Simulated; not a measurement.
# Single-point calculation, with input and output: C$_{3}$H$_{6}$F$_{2}$ (charge +1)

C$_{3}$H$_{6}$F$_{2}$, charge +1, multiplicity 3, set up with UKS r2SCANh/aug-pcseg-2.

The geometry comes from this level: PBE0-D4/def2-TZVP.

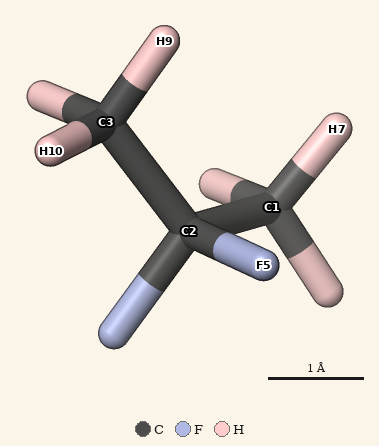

Fig. 1: The structure (stick view, seen at a tilt; atoms are numbered from 1 in the order of the input). Bond lengths as drawn: C–C 1.50 Å, C–F 1.37 Å and C–H 1.09 Å.

### Input file
```yaml
crystal:
  periodic: [false, false, false]
  atoms:
    - {symbol: C, position_ang: [-1.154136, 0.441297, 0.391197]}
    - {symbol: C, position_ang: [0.152158, 0.368092, -0.351352]}
    - {symbol: C, position_ang: [1.022092, -0.819062, -0.039868]}
    - {symbol: F, position_ang: [-0.106471, 0.381808, -1.696997]}
    - {symbol: F, position_ang: [0.864191, 1.511816, -0.100856]}
    - {symbol: H, position_ang: [-1.692034, 1.338404, 0.083859]}
    - {symbol: H, position_ang: [-0.971717, 0.483256, 1.465289]}
    - {symbol: H, position_ang: [-1.761717, -0.435543, 0.166030]}
    - {symbol: H, position_ang: [1.285470, -0.822050, 1.018116]}
    - {symbol: H, position_ang: [1.933322, -0.762632, -0.635741]}
    - {symbol: H, position_ang: [0.494141, -1.742484, -0.279176]}
basis:
  gaussian: {orbitals: aug-pcseg-2}
total_charge: 1
magnetization: {spin_polarized: true, initial_magnetization: 2}
hamiltonian: {xc: {name: r2SCANh}}
accuracy: high
output: {forces: true}
```

Launched with:
```bash
dft run in.yaml --threads 4 --pin off --events-out ev --progress --plain --max-ram 10444MiB
```

### What the program printed
```
Error: a molecule whose nuclei and cores have a total charge of 42 cannot have a net charge of 1 together with 2 unpaired electrons
```

### What the run reported

```tsv
quantity	value
outcome	refused by the program
hardware	4 threads of Arm Neoverse V1, 23 GiB of memory available, shared host
```

A setting was made wrong on purpose: the charge and multiplicity don't fit the number of electrons. The program refused the input: “a molecule whose nuclei and cores have a total charge of 42 cannot have a net charge of 1 together with 2 unpaired electrons”

Cost: the run behind this (11 atoms in its input) lasted 0.05 s of wall time on 4 threads of Arm Neoverse V2. The machine was shared, and the program was a development build.
